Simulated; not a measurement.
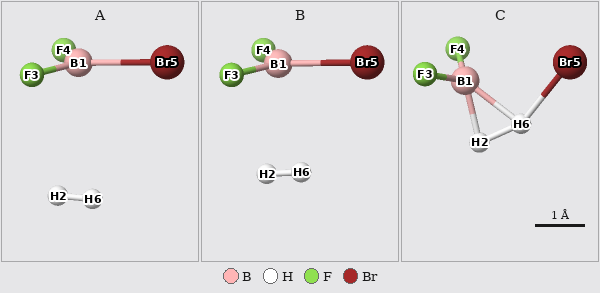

3 geometries from a converged minimum-energy path of BH2BrF2, made up at the start of BHF2 and HBr, shuffled. A ball-and-stick model, seen at a tilt.

Computed with an electronic-structure code, RHF/def2-SVP. Run with 7 movable images; climbing image; force threshold 0.05 eV/Å; iteration limit 60; starting path through a guess of the saddle point.

Q: One of them is the converged climbing image. Which?

A: C. In order along the path, whose images run from 0 to 8: C (image 4, +46.1 kcal/mol), B (image 6, −0.3 kcal/mol), A (image 7, −3.7 kcal/mol). Breaking: B1–H2 (1.19 → 1.32 at the top → 3.44 Å), Br5–H6 (1.41 → 1.73 at the top → 3.82 Å). Forming: B1–Br5 (3.76 → 2.32 at the top → 1.91 Å), H2–H6 (3.90 → 1.01 at the top → 0.75 Å).

Limits of the set-up: the start holds two separate molecules, 3.8 Å apart at their closest, whose relative position is a soft coordinate and is computed without a dispersion correction; Hartree-Fock leaves out electron correlation.

The run took 3.9 min on 1 thread of Arm Neoverse V1, on a shared host, peak memory 0.16 GiB.
